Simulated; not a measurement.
## Single-point calculation, with input and output: PbSe2

The run: single-point calculation of PbSe2 (3 atoms in the cell). Method and program: DFT, PBEsol, uspp.

The structure was built on a prototype by a generator. The geometry comes from this level: r2scan-rvv10.

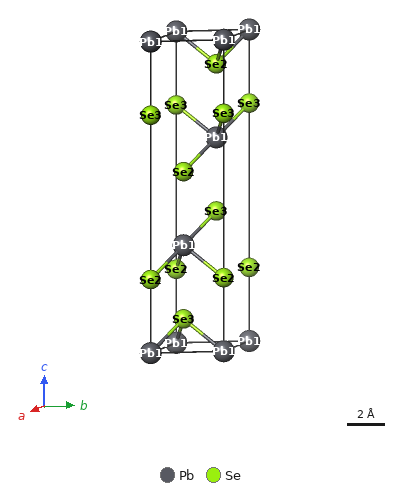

Fig. 1: The structure (ball-and-stick view of the cell 3 times as large as that of the calculation, set on its symmetry axes, seen slightly off an axis; atoms are numbered from 1 in the order of the input). Near neighbours in the crystal (not all of them lie inside the picture): Pb has 6 Se at 2.86 Å; Se has 3 Pb at 2.86 Å.

### Input file
```yaml
crystal:
  lattice:
    - [2.0150468105, 1.1633878185, 5.7137171054]
    - [-2.0150468105, 1.1633878185, 5.7137171054]
    - [0.0, -2.3267756369, 5.7137171054]
  atoms:
    - { symbol: Pb, position: [0.0, 0.0, 0.0] }
    - { symbol: Se, position: [0.2362761241, 0.2362761241, 0.2362761241] }
    - { symbol: Se, position: [0.7637238759, 0.7637238759, 0.7637238759] }
kpoints:
  mp_grid: { grid: [6, 6, 6] }
hamiltonian:
  xc: pbesol
  pseudopotentials: { kind: uspp }
scf:
  occupations: { method: fermi_dirac, width: 0.02 }
  n_extra_bands: 4
output:
  forces: true
  stress: true
  eigenvalues: true
```

Run on 4 CPU threads, shared host.

Run as:
```bash
dft run input.yaml --threads 4 --pin off --max-ram 3686MiB --backend cpu --events-out ev --progress --plain --runs-dir out
```

### What the program printed
```
Error: YAML parse error: error: line 14 column 29: unknown variant `uspp`, expected one of nc, nc_fr, paw, paw_fr, all_electron
  --> <input>:14:29
   |
12 | hamiltonian:
13 |   xc: pbesol
14 |   pseudopotentials: { kind: uspp }
   |                             ^ unknown variant `uspp`, expected one of nc, nc_fr, paw, paw_fr, all_electron
15 | scf:
16 |   occupations: { method: fermi_dirac, width: 0.02 }
   |
```

### Outcome

| quantity | value |
| --- | --- |
| outcome | refused by the program |
| space group (tolerance 0.01 Å) | R-3m (166) |

Some settings of this run were drawn to be unusual or wrong. The program refused the input: “YAML parse error: error: line 14 column 29: unknown variant `uspp`, expected one of nc, nc_fr, paw, paw_fr, all_electron --> <input>:14:29 | 12 | hamiltonian: 13 | xc: pbesol 14 | pseudopotentials: { kind: uspp } | ^ unknown variant `uspp`, expected one of nc, nc_fr, paw, paw_fr, all_electron 15 | scf: 16 | …”

Timing: the run behind this (3 atoms in its input) lasted 0.03 s of wall time on 4 threads (processor not recorded). The program was a development build.
